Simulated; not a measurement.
# Charge state 0 of Si_i (4-fold void) in SiO2 (P4_2/mnm), part 2 of 2

One charge state (0) of a self-interstitial in SiO2 (P4_2/mnm), run in a cell of 96 host atoms with 1 Si put in.

Plane-wave PAW DFT, r2SCAN; relaxation and single points of a defect supercell.

So far. Step 2 (Relaxation, r2SCAN): Among the atoms that came to bonding distance: O78–Si97 1.89 Å (from 2.51).

### 3. Single point

Level of this step: plane-wave PAW DFT, r2SCAN; single point of a neutral defect supercell on the structure relaxed with r2SCAN; PAW set soft_1.

The relaxed structure is kept and the sampling changed to a 2×2×2 shifted mesh. This run also reports how far each state near the gap is spread.

The sampling is now a 2×2×2 shifted mesh.

q0.point/input.yaml

```yaml
crystal:
  checkpoint: "../q0.relax.run"
  host: checkpoint
basis:
  ecutwfc: 500
  xc_grid: 2
hamiltonian:
  xc: r2scan
  pseudopotentials: { kind: paw, paw: { folder: soft_1 } }
kpoints:
  mp_grid: { grid: [2, 2, 2], shift: [0.5, 0.5, 0.5] }
scf:
  occupations: { method: fermi_dirac, width: 0.01 }
  max_iter: 80
output:
  forces: true
  eigenvalues: true
  charged_corrections:
    epsilon: [3.41, 3.41, 3.58]
    static_epsilon: [11.6, 11.6, 9.01]
    defect_position: [0.6875, 0.4375, 0.5625]
  eigenstates: { localisation: true }
  populations: true
  band_densities: [{ bands: [v1, v1] }, { bands: [c1, c1] }]
  write_density: true
  write_potential: true
  volumetric_format: npy
checkpoint:
  read: "../q0.relax.run"
  write: "../q0.point.run"
  compress: false
  write_wavefunctions: false
  write_every: 100000
```

Run with:

```bash
$ dft run input.yaml --threads 8 --pin off --max-ram 22609MiB --backend cpu --events-out ev --progress --plain --runs-dir out
```

Numbers of over 12 decimals in the logs are rounded to 6 here.

Log:

```text
[...]
crystal.checkpoint: the structure is that of <dir>, a `relax` run, at its step 31: its result, under r2scan at a charge of 0 e; 97 atoms read, 0 with a starting moment; crystal.structure_sha256 for this input is
[...]
Crystal: 97 atoms, lattice volume = 747.688 Å³
Basis set: ecut = 500 eV, 18959 PW (Γ), exchange–correlation on 150×150×180 points (8 copies of the dense FFT grid, shifted against one another)
Bands: 355, of which v1, the nominal top of the filled ones, is band 258 counted from 1 (257 counted from 0)
Symmetry: 1 space group operations
[...]
k-points: 4 of 8 (time reversal used)
[...]
SCF iter   1: F=—  HF=-57575.244671 eV  |F-HF|=—  |Δ(HF+E_count)|=         —  Δρ=4.56e-4  dr2=9.70e-4  dr2_τ=7.73e-5  ethr=1.03e-7  ⟨swp⟩=14.2  Hψ=12982  notcnv=0  defer=7
eigensolver tolerance schedule calibrated: the retry pair's looser diagonalisation under-reported the residual by θ = 0.45 (0.10/decade); [...]
[...]
SCF iter   2: F=—  HF=-57575.244445 eV  |F-HF|=—  |Δ(HF+E_count)|=   2.25e-4  Δρ=1.75e-4  dr2=9.71e-5  dr2_τ=1.66e-5  ethr=1.03e-7  ⟨swp⟩=2.0  Hψ=2446  notcnv=0  defer=6
[...]
SCF iter   5: F=-57575.245154 eV  HF=-57575.245154 eV  |F-HF|=3.57e-8  |Δ(HF+E_count)|=   1.47e-7  Δρ=3.72e-6  dr2=6.54e-8  dr2_τ=1.02e-8  ethr=1.90e-11  ⟨swp⟩=19.5  Hψ=12856  notcnv=0
SCF 1 converged in 5 iterations: F = -57575.245154 eV  dr2 = 6.54e-8
[...]
SCF converged after 5 iterations
Free energy (F): -57575.245154 eV
[...]
Internal energy: -57575.245154 eV  (E = F + TS)
E sigma→0 (E₀):  -57575.245154 eV
Fermi energy:    15.060545 eV
[...]
--- Forces (eV/Å), atoms counted from 1 ---
  atom   1  Si     0.00512074     0.00121282    -0.00376974
  atom   2  Si    -0.00028534    -0.00159411     0.01277147
  [... 28 atoms left out ...]
  atom  31  O      0.02310911     0.01096405     0.00095608
  [... 20 atoms left out ...]
  atom  52  Si     0.00242060    -0.00280356     0.01315386
  [... 9 atoms left out ...]
  atom  62  Si    -0.00832359    -0.02546496     0.01000845
  [... 5 atoms left out ...]
  atom  68  O      0.03311624     0.03246369     0.00499486
  [... 1 atom left out ...]
  atom  70  O      0.00348576     0.00783367     0.00993915
  [... 7 atoms left out ...]
  atom  78  O      0.00743017    -0.00760553     0.01967145
  [... 4 atoms left out ...]
  atom  83  O     -0.02896246     0.02390254    -0.00695264
  [... 1 atom left out ...]
  atom  85  Si    -0.00119079     0.00011626     0.00474419
  [... 3 atoms left out ...]
  atom  89  O     -0.00737923    -0.04241857     0.00754603
  [... 7 atoms left out ...]
  atom  97  Si    -0.00916350     0.00555647    -0.01594839
  max |Σ_I F_I| component: 7.65e-3 eV/Å
--- Band table (eV) ---
[...]
[... further k-points left out ...]
--- Löwdin populations: 97 sites ---
  site symbol       q [e]
     0     Si      2.3351
     1     Si      2.3361
  [... 28 atoms left out ...]
    30      O      6.7444
  [... 20 atoms left out ...]
    51     Si      2.3458
  [... 9 atoms left out ...]
    61     Si      2.6976
  [... 5 atoms left out ...]
    67      O      6.7393
  [... 1 atom left out ...]
    69      O      6.8248
  [... 7 atoms left out ...]
    77      O      6.7298
  [... 4 atoms left out ...]
    82      O      6.7199
  [... 1 atom left out ...]
    84     Si      2.3407
  [... 3 atoms left out ...]
    88      O      6.7468
  [... 7 atoms left out ...]
    96     Si      3.1010
  spilling = 0.012286 (of n_electrons = 516.000000)
--- Band densities, each state counted as filled ---
  window                                       electrons  max residual (eV)  cut levels
  bands: [v1, v1]                               2.000000             2.1e-9           0
  bands: [c1, c1]                               2.000000             3.4e-4           0
```

Elapsed: 82 s, on 8 threads of Arm Neoverse V2, shared host; peak memory 6.2 GiB; 11 min of CPU time.

Under r2SCAN at a 2×2×2 shifted mesh the largest force component on this structure is 0.04 eV/Å.

From eigenstates.tsv, first k-point; energies on the run's zero. The participation number counts the atoms that a state is spread over, of 97; bands count from 0.

| spin | band | energy (eV) | occupation | participation | largest share on | share |
| --- | --- | --- | --- | --- | --- | --- |
| both | 252 | 9.570 | 2.00 | 37.5 | O70 | 0.06 |
| both | 253 | 9.678 | 2.00 | 25.1 | O92 | 0.11 |
| both | 254 | 10.037 | 2.00 | 23.6 | O70 | 0.16 |
| both | 255 | 10.285 | 2.00 | 12.4 | O70 | 0.21 |
| both | 256 | 12.737 | 2.00 | 8.3 | Si97 | 0.22 |
| both | 257 | 13.149 | 2.00 | 7.8 | Si97 | 0.23 |
| both | 258 | 17.043 | 0.00 | 6.5 | Si97 | 0.35 |
| both | 259 | 17.250 | 0.00 | 82.0 | Si40 | 0.03 |
| both | 260 | 18.243 | 0.00 | 25.4 | Si87 | 0.15 |
| both | 261 | 18.319 | 0.00 | 46.2 | Si73 | 0.05 |
| both | 262 | 18.563 | 0.00 | 50.5 | Si76 | 0.07 |

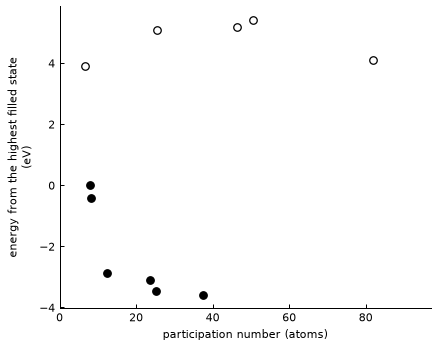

States next to the filling edge at the first k-point: energy against spread. Filled marks are occupied, open marks empty.

Under r2SCAN at the first k-point of a 2×2×2 shifted mesh, the highest filled state is spread over 8 of 97 atoms, and the lowest empty one, 3.89 eV above it, is spread over 7 of 97 atoms.

Valence electrons by atom (Löwdin), nearest atoms first, with the excess over far atoms of the same element, which can also hold differences between inequivalent host sites (the log counts sites from 0):

| atom | distance from the centre (Å) | electrons | excess |
| --- | --- | --- | --- |
| Si97 | 1.14 | 3.101 | 0.763 |
| O83 | 1.61 | 6.720 | -0.014 |
| O89 | 1.70 | 6.747 | 0.013 |
| O68 | 1.81 | 6.739 | 0.005 |
| Si62 | 2.06 | 2.698 | 0.360 |
| Si85 | 2.23 | 2.341 | 0.003 |
| Si52 | 2.26 | 2.346 | 0.008 |
| O70 | 2.42 | 6.825 | 0.091 |

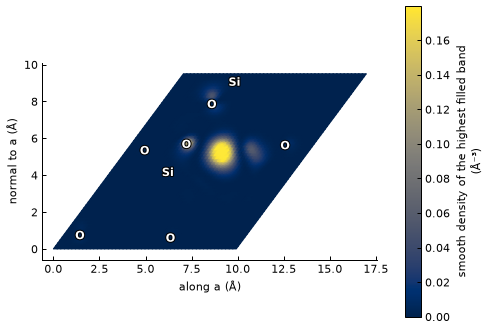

Smooth density of the highest filled band in the ac plane at fractional y = 0.438, through the centre, with atoms of O and Si within 0.45 Å of it.

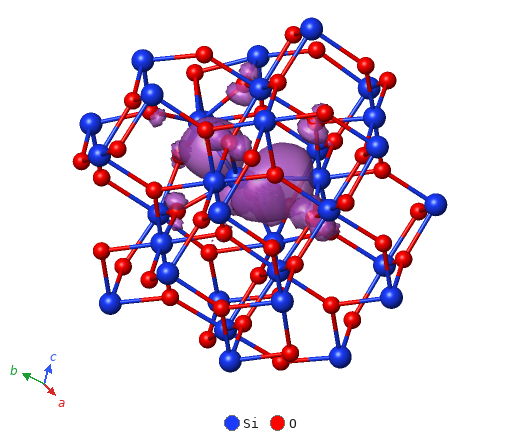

Surface of smooth density of the highest filled band = 0.036 Å⁻³, which holds about 70 % of the integral of its size. Atoms within 5.5 Å of the centre are drawn.

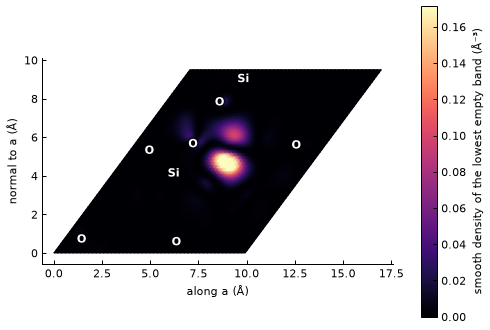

Smooth density of the lowest empty band in the ac plane at fractional y = 0.438, through the centre, with atoms of O and Si within 0.45 Å of it.

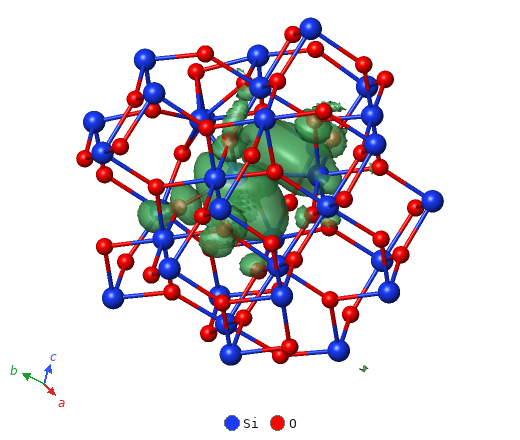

Surface of smooth density of the lowest empty band = 0.019 Å⁻³, which holds about 70 % of the integral of its size. Atoms within 5.5 Å of the centre are drawn.

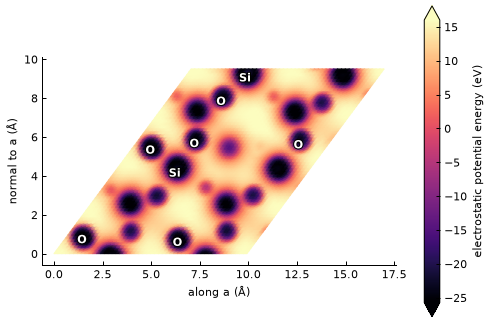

Electrostatic potential energy in the ac plane at fractional y = 0.438, through the centre, with atoms of O and Si within 0.45 Å of it. With pseudopotentials it is smooth inside the atoms' cores, unlike the true potential.

### 4. Summary of results

| Item | Value |
| --- | --- |
| charge | 0 |
| total moment | none, the run has no spin polarisation |
| energy gained in the first finished relaxation of this state as set up | 15.98 eV, from the start as set up |
| largest displacement from the places given at the start | 1.14 Å |
| neighbours of Si97 | O 1.61, O 1.80, O 1.89, Si 2.09, Si 2.27, O 2.36 Å |
| highest filled state at the first k-point | spread over 8 of 97 atoms |
| lowest empty state at the first k-point | 3.89 eV above it, spread over 7 of 97 atoms |

At charge 0 the cell relaxes by 15.98 eV from its start (a figure that depends in part on that start) in its first finished relaxation; after the last one (r2SCAN) atoms stand up to 1.14 Å from the places given at the start; at the first k-point the highest filled state is spread over 8 of 97 atoms and the lowest empty one lies 3.89 eV above it. The energy fell by 15.980 eV from the randomly displaced start; against the sites as typed, Si97 ends farthest off, by 1.14 Å, once the mean shift is taken out. Si97 ends 1.14 Å from where it was put, so the defect's name tells the start alone. Keep in mind: r2SCAN makes the gap too small and tends to spread out bound carriers.

[Logs are printed without paths, hosts, clocks, repeated set-up lines and the standing remarks that a program may print on its own settings, such as how far it seeks lower states.]

[Hosts, paths, dates, database ids (printed as entryN), source tags and the programs' standing remarks are cut or masked in the printed files.]

[A defect's name tells the site on which it was built; relaxed atoms can leave that site.]

[For some hosts the program warned that the k-mesh of the response run may be too coarse for force constants and the static dielectric constant; such warnings are not shown here.]
